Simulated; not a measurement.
## Geometry relaxation, with input and output: ZrNH₅OF₂ (part 1 of 2)

- system: ZrNH₅OF₂
- method: RKS PBE-D4/def2-SVP

The input holds or restrains some coordinates. It belongs to a series of runs on one base structure; here: pulled along the bonds that form and break, towards end B.

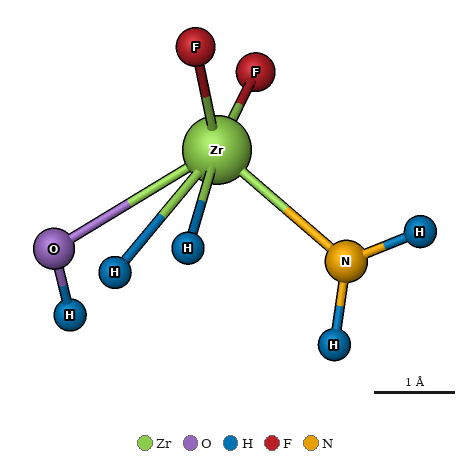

The input geometry (ball-and-stick view, seen at a tilt). Sticks mark near contacts.

Results in brief

| quantity | value |
| --- | --- |
| outcome | converged under the restraints of the input |
| total energy | −10322.5368 eV |
| mean-field energy | −10322.3737 eV |
| largest force (length of the vector) at the end, held atoms and coordinates included | 0.771 eV/Å |
| hardware | 2 threads of Arm Neoverse V1, 24 GiB of memory available, shared host |
| wall time | 67 s (CPU time 2.1 min) |
| peak memory | 0.11 GiB |

Input
```yaml
crystal:
  periodic: [false, false, false]
  atoms:
    - { symbol: Zr, position_ang: [0.0, 0.0, 0.0] }
    - { symbol: O, position_ang: [0.0, 0.0, 2.42] }
    - { symbol: H, position_ang: [-0.9095, -0.2814, 2.7571] }
    - { symbol: F, position_ang: [1.8671, 0.0, -0.6593] }
    - { symbol: F, position_ang: [-0.9326, 1.6157, -0.6593] }
    - { symbol: "N", position_ang: [-1.0409, -1.8034, -0.7359] }
    - { symbol: H, position_ang: [-1.5759, -2.4197, -0.0595] }
    - { symbol: H, position_ang: [-1.0055, -2.0526, -1.7656] }
    - { symbol: H, position_ang: [0.8, -1.8769, 0.6779] }
    - { symbol: H, position_ang: [0.6021, -1.4126, 1.7004] }
basis:
  gaussian: { orbitals: def2-SVP }
hamiltonian:
  xc: pbe
  dispersion: d4
relax:
  f_tol: 0.15
  max_steps: 25
  restrain:
    - { distance: [0, 8], at: 1.85, k: 30.0 }
    - { distance: [9, 1], at: 1.01, k: 30.0 }
    - { distance: [0, 1], at: 3.27, k: 30.0 }
    - { distance: [9, 8], at: 1.86, k: 30.0 }
```

Command:
```bash
dft run input.yaml --threads 2 --pin off --max-ram 3072MiB --backend cpu --events-out ev --progress --plain --runs-dir out
```

Log
```
The last accepted step is kept in [file] (removed where the run ends without a failure and the disk answers)
Engine: dft, aarch64-unknown-linux-gnu
Functional definition: PBE
  parameter kappa = 0.804
  parameter beta = 0.06672455060314922
  exchange = pbe_x(kappa = kappa, mu = beta*pi^2/3)
  correlation = pbe_c(beta = beta)
1179 factors; their error is unknown
mean field evaluation 1: about -10302.3451 eV, gradient 9.7e1 eV
mean field evaluation 2: about -9992.4976 eV, gradient 3.2e2 eV
mean field evaluation 4: about -10314.1992 eV, gradient 5.6e1 eV
mean field evaluation 8: about -10320.8422 eV, gradient 9.1e-1 eV
mean field evaluation 16: about -10320.7957 eV, gradient 3.1e-3 eV
mean field -10320.79568017 eV, -379.2822455595 hartree, gradient 2.9e-5 eV, S^2 0.000000; 0 other end points of the search recorded, 0 dependent functions left out
the calculation of the forces begins
reference -10320.79576401 eV, -379.2822486409 hartree; 25, 25 occupied and 87, 87 virtual orbitals, 1179 factors
relax step   1: F+E_penalty+E_count = -10320.97612693 eV  Δ(F+E_penalty+E_count) = +0.000e0 eV  max|allowed force component| = 2.926e0 eV/Å  E_restraint = 27.01210169 eV  max|allowed force component, restraints' pulls added| = 2.549e1 eV/Å  Δτ_max = 0.0000 Å  (32 SCF iters, accepted)
  distance Zr 0 - H 8 = 2.1500 Å
  distance H 9 - O 1 = 1.6958 Å
  distance Zr 0 - O 1 = 2.4200 Å
  distance H 9 - H 8 = 1.1403 Å
these checks for a lower state are left out or cut short: starts, cluster_reference, orbital_swaps, neighbouring_geometries, increment
1179 factors; their error is unknown
mean field -10320.12539008 eV, -379.2576128532 hartree, gradient 6.3e-6 eV, S^2 0.000000; 0 other end points of the search recorded, 0 dependent functions left out
[... from here on the field's lines of each further geometry are left out, up to the last ...]
relax step   2: F+E_penalty+E_count = -10320.30404442 eV  Δ(F+E_penalty+E_count) = +6.721e-1 eV  max|allowed force component| = 2.530e0 eV/Å  E_restraint = 13.01485795 eV  max|allowed force component, restraints' pulls added| = 1.750e1 eV/Å  Δτ_max = 0.1950 Å  (40 SCF iters, accepted)
relax step   3: F+E_penalty+E_count = -10320.21157859 eV  Δ(F+E_penalty+E_count) = +9.247e-2 eV  max|allowed force component| = 2.674e0 eV/Å  E_restraint = 4.48673464 eV  max|allowed force component, restraints' pulls added| = 9.992e0 eV/Å  Δτ_max = 0.1948 Å  (36 SCF iters, accepted)
relax step   4: F+E_penalty+E_count = -10320.50396158 eV  Δ(F+E_penalty+E_count) = -2.924e-1 eV  max|allowed force component| = 1.555e0 eV/Å  E_restraint = 0.64734976 eV  max|allowed force component, restraints' pulls added| = 3.695e0 eV/Å  Δτ_max = 0.1944 Å  (37 SCF iters, accepted)
relax step   5: F+E_penalty+E_count = -10321.12451468 eV  Δ(F+E_penalty+E_count) = -6.206e-1 eV  max|allowed force component| = 1.073e0 eV/Å  E_restraint = 0.05950840 eV  max|allowed force component, restraints' pulls added| = 8.230e-1 eV/Å  Δτ_max = 0.1947 Å  (36 SCF iters, accepted)
relax step   6: F+E_penalty+E_count = -10321.56151044 eV  Δ(F+E_penalty+E_count) = -4.370e-1 eV  max|allowed force component| = 9.470e-1 eV/Å  E_restraint = 0.01154637 eV  max|allowed force component, restraints' pulls added| = 5.777e-1 eV/Å  Δτ_max = 0.1963 Å  (37 SCF iters, accepted)
relax step   7: F+E_penalty+E_count = -10321.90206244 eV  Δ(F+E_penalty+E_count) = -3.406e-1 eV  max|allowed force component| = 7.447e-1 eV/Å  E_restraint = 0.00869950 eV  max|allowed force component, restraints' pulls added| = 6.533e-1 eV/Å  Δτ_max = 0.1950 Å  (37 SCF iters, accepted)
relax step   8: F+E_penalty+E_count = -10322.10978166 eV  Δ(F+E_penalty+E_count) = -2.077e-1 eV  max|allowed force component| = 7.615e-1 eV/Å  E_restraint = 0.00476015 eV  max|allowed force component, restraints' pulls added| = 4.583e-1 eV/Å  Δτ_max = 0.1985 Å  (37 SCF iters, accepted)
relax step   9: F+E_penalty+E_count = -10322.20142048 eV  Δ(F+E_penalty+E_count) = -9.164e-2 eV  max|allowed force component| = 8.500e-1 eV/Å  E_restraint = 0.00700192 eV  max|allowed force component, restraints' pulls added| = 8.500e-1 eV/Å  Δτ_max = 0.1949 Å  (38 SCF iters, accepted)
relax step  10: F+E_penalty+E_count = -10322.27631667 eV  Δ(F+E_penalty+E_count) = -7.490e-2 eV  max|allowed force component| = 5.753e-1 eV/Å  E_restraint = 0.00634361 eV  max|allowed force component, restraints' pulls added| = 4.169e-1 eV/Å  Δτ_max = 0.2000 Å  (37 SCF iters, accepted)
relax step  11: F+E_penalty+E_count = -10322.32028123 eV  Δ(F+E_penalty+E_count) = -4.396e-2 eV  max|allowed force component| = 5.371e-1 eV/Å  E_restraint = 0.00607618 eV  max|allowed force component, restraints' pulls added| = 2.678e-1 eV/Å  Δτ_max = 0.2000 Å  (29 SCF iters, accepted)
relax step  12: F+E_penalty+E_count = -10322.35196880 eV  Δ(F+E_penalty+E_count) = -3.169e-2 eV  max|allowed force component| = 4.710e-1 eV/Å  E_restraint = 0.00629393 eV  max|allowed force component, restraints' pulls added| = 1.848e-1 eV/Å  Δτ_max = 0.2000 Å  (29 SCF iters, accepted)
relax step  13: F+E_penalty+E_count = -10322.36462524 eV  Δ(F+E_penalty+E_count) = -1.266e-2 eV  max|allowed force component| = 6.187e-1 eV/Å  E_restraint = 0.00536353 eV  max|allowed force component, restraints' pulls added| = 6.187e-1 eV/Å  Δτ_max = 0.1950 Å  (31 SCF iters, accepted)
relax step  14: F+E_penalty+E_count = -10322.38406905 eV  Δ(F+E_penalty+E_count) = -1.944e-2 eV  max|allowed force component| = 6.878e-1 eV/Å  E_restraint = 0.00778917 eV  max|allowed force component, restraints' pulls added| = 6.878e-1 eV/Å  Δτ_max = 0.1799 Å  (28 SCF iters, accepted)
relax step  15: F+E_penalty+E_count = -10322.41861222 eV  Δ(F+E_penalty+E_count) = -3.454e-2 eV  max|allowed force component| = 1.045e0 eV/Å  E_restraint = 0.01285673 eV  max|allowed force component, restraints' pulls added| = 8.813e-1 eV/Å  Δτ_max = 0.1935 Å  (36 SCF iters, accepted)
relax step  16: F+E_penalty+E_count = -10322.44749231 eV  Δ(F+E_penalty+E_count) = -2.888e-2 eV  max|allowed force component| = 1.280e0 eV/Å  E_restraint = 0.01048131 eV  max|allowed force component, restraints' pulls added| = 1.499e0 eV/Å  Δτ_max = 0.1928 Å  (37 SCF iters, accepted)
relax step  17: F+E_penalty+E_count = -10322.45513864 eV  Δ(F+E_penalty+E_count) = -7.646e-3 eV  max|allowed force component| = 1.226e0 eV/Å  E_restraint = 0.00902220 eV  max|allowed force component, restraints' pulls added| = 1.389e0 eV/Å  Δτ_max = 0.0217 Å  (32 SCF iters, accepted)
relax step  18: F+E_penalty+E_count = -10322.49402279 eV  Δ(F+E_penalty+E_count) = -3.888e-2 eV  max|allowed force component| = 6.226e-1 eV/Å  E_restraint = 0.00767355 eV  max|allowed force component, restraints' pulls added| = 2.015e-1 eV/Å  Δτ_max = 0.1226 Å  (31 SCF iters, accepted)
relax step  19: F+E_penalty+E_count = -10322.52563735 eV  Δ(F+E_penalty+E_count) = -3.161e-2 eV  max|allowed force component| = 6.215e-1 eV/Å  E_restraint = 0.00822366 eV  max|allowed force component, restraints' pulls added| = 1.512e-1 eV/Å  Δτ_max = 0.2000 Å  (30 SCF iters, accepted)
relax step  20: F+E_penalty+E_count = -10322.53602653 eV  Δ(F+E_penalty+E_count) = -1.039e-2 eV  max|allowed force component| = 5.854e-1 eV/Å  E_restraint = 0.00884141 eV  max|allowed force component, restraints' pulls added| = 2.332e-1 eV/Å  Δτ_max = 0.2000 Å  (30 SCF iters, accepted)
the calculation of the forces begins
reference -10322.37370511 eV, -379.3402369067 hartree; 25, 25 occupied and 87, 87 virtual orbitals, 1179 factors
relax step  21: F+E_penalty+E_count = -10322.53673988 eV  Δ(F+E_penalty+E_count) = -7.134e-4 eV  max|allowed force component| = 5.192e-1 eV/Å  E_restraint = 0.00865282 eV  max|allowed force component, restraints' pulls added| = 1.400e-1 eV/Å  Δτ_max = 0.1046 Å  (31 SCF iters, accepted)
  distance Zr 0 - H 8 = 1.8590 Å
  distance H 9 - O 1 = 0.9951 Å
  distance Zr 0 - O 1 = 3.2536 Å
  distance H 9 - H 8 = 1.8620 Å
1179 factors; their error is unknown
mean field evaluation 192: about -10322.3736 eV, gradient 2.3e-4 eV
```

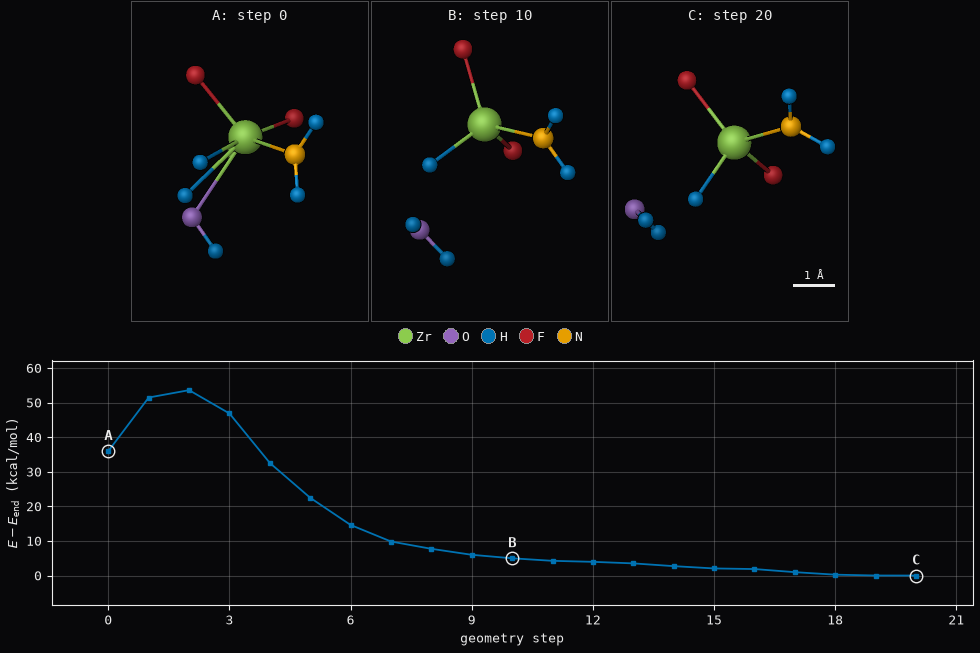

Frames of the restrained relaxation (ball-and-stick view, seen at a tilt) above the curves, on which the letters mark them (the first geometry is step 0 here and step 1 in the log).

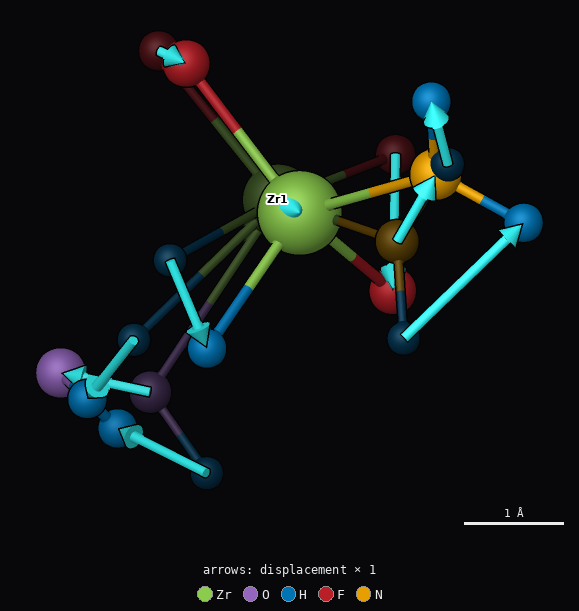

Start (faint) and end (solid) with the displacements as teal arrows, at true length (ball-and-stick view, seen at a tilt). The two geometries are laid on each other by the best rigid fit. H7 moves most after the best rigid fit: 1.70 Å. Largest moves by element: H 1.70 Å, F 1.55 Å, O 0.95 Å, N 0.83 Å, Zr 0.69 Å. Distances before and after: Zr1–O2 2.420 → 3.254 Å, O2–H10 1.696 → 0.995 Å, Zr1–H10 2.291 → 2.918 Å, Zr1–H9 2.150 → 1.859 Å. New bonds form: O2–H10 (1.70 → 1.00 Å). Bonds break: Zr1–O2 (2.42 → 3.25 Å). Among the angles that change: F5–Zr1–H9 173.4° → 106.1°, N6–Zr1–H9 64.4° → 100.8°, F4–Zr1–H9 75.8° → 108.4°. The energy falls by 36.0 kcal/mol in 20 geometry steps. Largest force component: 2.9 eV/Å at the start, 0.52 eV/Å at the end. (Atoms are counted from 1 in the order of the input.)

```
mean field -10322.37362069 eV, -379.3402338044 hartree, gradient 2.1e-5 eV, S^2 0.000000; 1 other end points of the search recorded, 0 dependent functions left out
the calculation of the forces begins
reference -10322.37370511 eV, -379.3402369067 hartree; 25, 25 occupied and 87, 87 virtual orbitals, 1179 factors
Total energy: -10322.53682430 eV, -379.3462314263 hartree
Atom 0 at    -0.195323    -0.638618    -0.160463 Å, force     0.122965     0.161286     0.210540 eV/Å
Atom 1 at     0.849795     0.201838     2.803857 Å, force    -0.324484    -0.468196    -0.519219 eV/Å
Atom 2 at    -0.006005     0.570529     3.099587 Å, force     0.034175     0.007206     0.034291 eV/Å
Atom 3 at     1.537946    -0.080000    -0.752143 Å, force    -0.042454     0.014788    -0.031658 eV/Å
Atom 4 at    -1.610806     0.546981     0.363873 Å, force     0.025647     0.046957     0.047665 eV/Å
Atom 5 at    -0.975058    -1.853440    -1.569829 Å, force     0.061596     0.100986     0.074164 eV/Å
Atom 6 at    -1.972696    -2.078764    -1.665486 Å, force    -0.023506    -0.006180    -0.031132 eV/Å
Atom 7 at    -0.462099    -2.313799    -2.330039 Å, force     0.018961    -0.053479    -0.035960 eV/Å
Atom 8 at     0.023077    -1.834187     1.246263 Å, force    -0.003750    -0.194026     0.161531 eV/Å
Atom 9 at     0.615970    -0.751442     2.640181 Å, force     0.130848     0.390659     0.089779 eV/Å
Dipole moment:    -0.487532    -0.306472    -0.329459 e Å
```

Trajectory as extended XYZ (Å, eV, eV/Å), 21 frames, from step=1 to step=21
```
10
Properties=species:S:1:pos:R:3:forces:R:3 step=1 energy=-10320.97613
Zr    0.0000    0.0000    0.0000    0.1566  -1.9352   1.4104
O     0.0000    0.0000    2.4200   -1.1802  -0.4326  -2.3557
H    -0.9095   -0.2814    2.7571    1.1044   0.3989  -0.4041
F     1.8671    0.0000   -0.6593   -1.7238   0.3450   0.2680
F    -0.9326    1.6157   -0.6593    0.6531  -1.0461   0.3991
N    -1.0409   -1.8034   -0.7359    0.7218   2.1240   0.2654
H    -1.5759   -2.4197   -0.0595    0.6797   0.4153  -1.3772
H    -1.0055   -2.0526   -1.7656   -0.5053  -0.1345   1.4647
H     0.8000   -1.8769    0.6779   -0.3127   0.8155   2.9263
H     0.6021   -1.4126    1.7004    0.4064  -0.5503  -2.5969
10
Properties=species:S:1:pos:R:3:forces:R:3 step=2 energy=-10320.30404
Zr    0.0162   -0.0634   -0.1228   -0.0372  -1.6544   1.8664
O     0.0388   -0.0927    2.5123   -0.1602  -1.0628  -2.5302
H    -0.9097   -0.2813    2.7575    0.6882  -0.0432  -0.1406
F     1.8624    0.0024   -0.6620   -0.7284   0.3610  -0.4157
F    -0.9261    1.6049   -0.6567    0.5170  -0.8981   0.3677
N    -1.0379   -1.7907   -0.7360    0.1484   1.4921  -0.3791
H    -1.5700   -2.4157   -0.0697    0.7249   0.3990  -1.2382
H    -1.0094   -2.0536   -1.7557   -0.4990  -0.2241   1.1475
H     0.7945   -1.8631    0.5795   -0.2157   0.8214   2.3579
H     0.5459   -1.2776    1.8294   -0.4381   0.8091  -1.0356
10
Properties=species:S:1:pos:R:3:forces:R:3 step=3 energy=-10320.21158
Zr    0.0342   -0.1283   -0.2434   -0.2942  -0.5676   1.7841
O     0.0775   -0.1806    2.6038    0.3100  -1.7010  -2.6737
H    -0.9035   -0.2868    2.7576    0.8211  -0.3303  -0.1219
F     1.8641    0.0076   -0.6755    0.3599   0.3624  -0.9312
F    -0.9200    1.5932   -0.6516    0.4691  -0.9263   0.5024
N    -1.0431   -1.7777   -0.7465   -0.5609   0.5863  -0.6913
H    -1.5604   -2.4114   -0.0841    0.6861   0.3227  -1.1253
H    -1.0162   -2.0591   -1.7485   -0.4888  -0.3768   0.6124
H     0.7857   -1.8381    0.5003   -0.1432   0.7314   1.8547
H     0.4864   -1.1497    1.9637   -1.1593   1.8992   0.7897
```
